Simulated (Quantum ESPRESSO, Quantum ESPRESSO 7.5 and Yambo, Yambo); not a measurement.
# ZrS2 (1T monolayer): Bethe-Salpeter spectra with Yambo

Aim: the absorption spectrum of ZrS2 (1T monolayer) with electron-hole interaction, and what each part of the kernel does.

Program: Quantum ESPRESSO 7.5 and Yambo 5.3.0. Level of theory: PBE and many-body steps on it, plane waves. Results are calculated unless marked as measured.

## (1) The structure

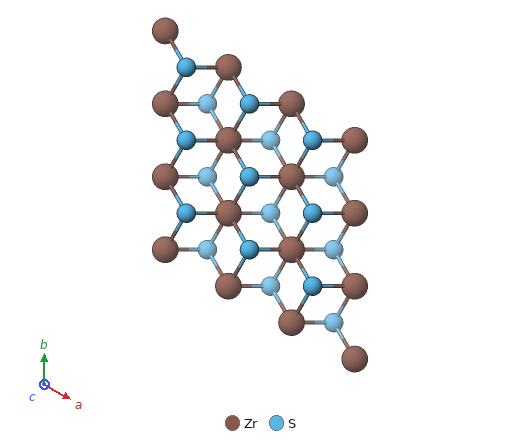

Start, viewed from above; zirconium brown, sulfur blue. 3×3×1 cells are drawn. Some periodic images of atoms are drawn too.

The cell holds 3 atoms: 1 Zr and 2 S. Cell: a = 3.689 Å, b = 3.689 Å, c = 16.000 Å, α = 90.0°, β = 90.0°, γ = 120.0°. Vacuum lies along c.

The structure was relaxed with PBE. The runs that relaxed it are not among those shown.

## (2) Empty states on the mesh, 6×6×1 mesh, 100 bands

This step: Quantum ESPRESSO 7.5; DFT, PBE, plane waves, norm-conserving pseudopotentials.

The sums over transitions need many empty states on a uniform mesh; this step solves for them.

pw.in

```
&control
  calculation = 'nscf'
  prefix = 'x'
  outdir = 'o'
  pseudo_dir = 'pseudo'
/
&system
  ibrav = 0
  nat = 3
  ntyp = 2
  ecutwfc = 58.0
  nbnd = 100
  force_symmorphic = .true.
/
&electrons
  conv_thr = 1e-9
  electron_maxstep = 80
  diago_full_acc = .true.
  diago_thr_init = 5e-6
/
ATOMIC_SPECIES
  Zr 91.224 Zr.upf
  S 32.06 S.upf
CELL_PARAMETERS angstrom
  3.6890878886 -0.0000000002 0.0000000000
  -1.8445439442 3.1948438284 0.0000000000
  0.0000000000 0.0000000000 16.0000000000
ATOMIC_POSITIONS crystal
  Zr 0.0000000000 0.0000000000 0.5000000000
  S 0.3333333333 0.6666666667 0.5903858187
  S 0.6666666667 0.3333333333 0.4096141813
K_POINTS automatic
  6 6 1 0 0 0
```

Launch:

```
OMP_NUM_THREADS=1 mpirun -n 8 pw.x -nk 4 -in pw.in > pw.out
```

The program printed:

```text
Program PWSCF v.7.5 starts

     This program is part of the open-source Quantum ESPRESSO suite
     for quantum simulation of materials; please cite
         "P. Giannozzi et al., J. Phys.:Condens. Matter 21 395502 (2009);
         "P. Giannozzi et al., J. Phys.:Condens. Matter 29 465901 (2017);
         "P. Giannozzi et al., J. Chem. Phys. 152 154105 (2020);
     in publications or presentations arising from this work. More details at

     Atomic positions and unit cell read from directory:
     o/x.save/

     Message from routine setup:
[...]
k = 0.0000 0.3849 0.0000 (  9500 PWs)   bands (ev):

[...]
28.6626  28.9626  29.3586  29.4932  29.9395  30.1457  30.4806  30.6140
    30.9128  30.9634  31.2667  31.3435  31.7911  31.8580  32.3495  32.4624
    32.6390  33.0330  33.2978  33.8493

          k =-0.0000-0.5774 0.0000 (  9430 PWs)   bands (ev):

     [... further k-points ...]

     highest occupied, lowest unoccupied level (ev):    -1.6161   -0.4081

     XML data file, pseudopotentials, collected wavefunctions

=------------------------------------------------------------------------------=
   JOB DONE.
=------------------------------------------------------------------------------=
```

The job ended after 18 s (8 MPI ranks of Intel Xeon Platinum 8259CL at 2.50GHz (Skylake/Cascade Lake), shared host; peak memory 0.8 GiB).

This step gave:

```
gap                                                           : 1.208 eV
k of the valence top                                          : 0, 0, 0
k of the conduction bottom                                    : 0, -0.5, 0
least direct gap                                              : 1.689 eV
k points computed                                             : 7
lowest point of the top converged band, above the valence top : 34.36 eV
```

On this mesh the gap is 1.208 eV.

The density comes from a self-consistent run that is not shown.

## (3) Conversion and set-up

This step: Yambo 5.3.0; conversion and set-up on PBE, plane waves, norm-conserving pseudopotentials.

The states are converted to the many-body program's format and the q mesh is built.

Launch:

```
(cd o/x.save; p2y > p2y.log; mv SAVE ../..); yambo > setup.log
```

The program printed:

```text
 Yambo, version 5.3.0

 [02] CORE Variables Setup
 =========================

  [02.01] Unit cells
  ==================

  Cell kind             :  HCP
  Atoms in the cell     :  Zr  S
  number of Zr atoms    :  1
  number of S  atoms    :  2

  List of atomic masses
  Mass of Zr    :  91.22400
  Mass of S     :  32.06000

  List of atomic coordinates    : [cc]
  Zr1       :   0.00000   0.00000  15.11781  order 1
  S1       : -0.22259E-09   4.0249       17.851      order 2
  S2       :   3.48568   2.01246  12.38494  order 3

[...]
BZ  Q-points                                      :   36

 K/Q-points units:
 rlu = crystal or reduced units; cc = cartesian coordinates; iku = interal k-units

 Q [1]          [rlu]:  0.000000  0.000000  0.000000
 Q [2]          [rlu]:  0.95280E-17  0.16667       0.0000
 Q [3]          [rlu]:  0.19056E-16  0.33333       0.0000
 Q [4]          [rlu]: -0.28584E-16 -0.50000       0.0000
 Q [5]          [rlu]:  0.166667  0.166667  0.000000
 Q [6]          [rlu]:  0.166667  0.333333  0.000000
 Q [7]          [rlu]:  0.333333  0.333333  0.000000

  [03.01] X indexes
  =================

   [03.01.01] Sigma indexes
   ========================

 [06] Game Over & Game summary
```

## (4) Screening and self-energy, 6×6×1 mesh, 100 bands, screening to 108.8 eV

Now the one-shot GW correction: screening in the RPA, then the self-energy of the levels asked for.

This step: G0W0 on PBE, plane waves, norm-conserving pseudopotentials.

gw1.in

```
HF_and_locXC
gw0
dyson
ppa
em1d
rim_cut
rim_w
RandQpts= 3000000
RandGvec= 100 RL
CUTGeo= "slab z"
RandGvecW= 9 RL
EXXRLvcs= 58 Ry
VXCRLvcs= 232 Ry
Chimod= "HARTREE"
% BndsRnXp
 1 | 100 |
%
NGsBlkXp= 8 Ry
% LongDrXp
 1 | 1 | 0 |
%
% GbndRnge
 1 | 100 |
%
DysSolver= "n"
ExtendOut
PPAPntXp= 27.21138 eV
% QPkrange
 1 | 1 | 11 | 14 |
 4 | 4 | 11 | 14 |
%
```

Launch:

```
OMP_NUM_THREADS=2 mpirun -n 4 yambo -F gw1.in -J gw1 -C gw1 > gw1.log
```

The program printed:

```text
 Yambo, version 5.3.0

 [02] CORE Variables Setup
 =========================

  [... cell, symmetries and grids as in the set-up ...]

  [02.05] Energies & Occupations
  ==============================

  [X] === General ===
  [X] Electronic Temperature                        :  0.000000  0.000000 [eV K]
  [X] Bosonic    Temperature                        :  0.000000  0.000000 [eV K]
  [X] Finite Temperature mode                       : no
  [X] El. density                                   :  0.12727E+24 [cm-3]
[...]
QP @ state[ 1 ] b range                          :  11  14
  QP @ state[ 2 ] K range                          :   4   4
  QP @ state[ 2 ] b range                          :  11  14
  GF energies kind                                 : Perdew, Burke & Ernzerhof(X)+Perdew, Burke & Ernzerhof(C)
  GF WF`s kind                                     : Perdew, Burke & Ernzerhof(X)+Perdew, Burke & Ernzerhof(C)
  Xs energies kind                                 : Perdew, Burke & Ernzerhof(X)+Perdew, Burke & Ernzerhof(C)
  Xs WF`s kind                                     : Perdew, Burke & Ernzerhof(X)+Perdew, Burke & Ernzerhof(C)

 [14] Game Over & Game summary
```

Numbers from this step:

* G0W0 gap on the points computed: 2.707 eV
* starting gap on the mesh: 1.208 eV
* k of the valence top: 0, 0, 0
* k of the conduction bottom: 0, -0.5, 0
* least direct G0W0 gap on the computed points: 3.399 eV

The gap on the mesh goes from 1.21 eV to 2.71 eV, a correction of +1.50 eV.

The gap opens by 1.499 eV; the next steps shift the empty bands rigidly by 1.710 eV, the correction at the start's least direct gap.

## (5) Empty states on the mesh, 6×6×1 mesh, 34 bands

This step: Quantum ESPRESSO 7.5; DFT, PBE, plane waves, norm-conserving pseudopotentials.

pw.in: that of step 2 with these lines changed.

```diff
@@ -11,3 +11,3 @@
   ecutwfc = 58.0
-  nbnd = 100
+  nbnd = 34
   force_symmorphic = .true.
```

Launch:

```
OMP_NUM_THREADS=1 mpirun -n 8 pw.x -nk 4 -in pw.in > pw.out
```

The program printed:

```text
[banner, memory and clock lines left out]
Program PWSCF v.7.5 starts

     Atomic positions and unit cell read from directory:
     o/x.save/

     Message from routine setup:
     using ibrav=0 with symmetry is DISCOURAGED, use correct ibrav instead

     bravais-lattice index     =            0
     lattice parameter (alat)  =       6.9714  a.u.
     unit-cell volume          =    1272.5804 (a.u.)^3
     number of atoms/cell      =            3
     number of atomic types    =            2
     number of electrons       =        24.00
[...]
12.9279  14.5383

          k = 0.0000 0.1925 0.0000 (  9531 PWs)   bands (ev):

[...]
13.5476  14.2048

          k = 0.0000 0.3849 0.0000 (  9500 PWs)   bands (ev):

[...]
3.7000   5.2650   6.0069   6.2786   6.7540   7.3506   8.4030   9.1003
     9.4176   9.7088   9.7688   9.9746  10.9227  11.4219  11.6665  11.7905
    11.8102  13.0328

          k =-0.0000-0.5774 0.0000 (  9430 PWs)   bands (ev):

     [... further k-points ...]

     highest occupied, lowest unoccupied level (ev):    -1.6161   -0.4081

     XML data file, pseudopotentials, collected wavefunctions
```

The job ended after 7 s (8 MPI ranks; peak memory 0.59 GiB; 54 s of CPU time).

This step gave:

* gap: 1.208 eV
* k of the valence top: 0, 0, 0
* k of the conduction bottom: 0, -0.5, 0
* least direct gap: 1.689 eV
* k points computed: 7
* lowest point of the top converged band, above the valence top: 13.30 eV

On this mesh the gap is 1.208 eV.

## (6) Conversion and set-up

This step: Yambo 5.3.0; conversion and set-up on PBE, plane waves, norm-conserving pseudopotentials.

Launch:

```
(cd o/x.save; p2y > p2y.log; mv SAVE ../..); yambo > setup.log
```

The program printed:

```text
 Yambo, version 5.3.0

 [02] CORE Variables Setup
 =========================

  [02.01] Unit cells
  ==================

  Cell kind             :  HCP
  Atoms in the cell     :  Zr  S
  number of Zr atoms    :  1
  number of S  atoms    :  2

  List of atomic masses
  Mass of Zr    :  91.22400
  Mass of S     :  32.06000

  List of atomic coordinates    : [cc]
  Zr1       :   0.00000   0.00000  15.11781  order 1
  S1       : -0.22259E-09   4.0249       17.851      order 2
  S2       :   3.48568   2.01246  12.38494  order 3

[...]
BZ  Q-points                                      :   36

 K/Q-points units:
 rlu = crystal or reduced units; cc = cartesian coordinates; iku = interal k-units

 Q [1]          [rlu]:  0.000000  0.000000  0.000000
 Q [2]          [rlu]:  0.95280E-17  0.16667       0.0000
 Q [3]          [rlu]:  0.19056E-16  0.33333       0.0000
 Q [4]          [rlu]: -0.28584E-16 -0.50000       0.0000
 Q [5]          [rlu]:  0.166667  0.166667  0.000000
 Q [6]          [rlu]:  0.166667  0.333333  0.000000
 Q [7]          [rlu]:  0.333333  0.333333  0.000000

  [03.01] X indexes
  =================

   [03.01.01] Sigma indexes
   ========================

 [06] Game Over & Game summary
```

Hardware: 1 MPI rank.

(Continued in part 2 of 5.)

[Paths, hosts, dates, memory and timing lines, banners, echoed tables and standing remarks are left out of the program output.]

[Logs are printed without paths, hosts, clocks, repeated set-up lines and the standing remarks that a program may print on its own settings, such as how far it seeks lower states.]

[Runs of the session that timed out or met a known fault of the program may be left out.]

[Hosts, paths, dates, database ids (printed as entryN), source tags and the programs' standing remarks are cut or masked in the printed files.]
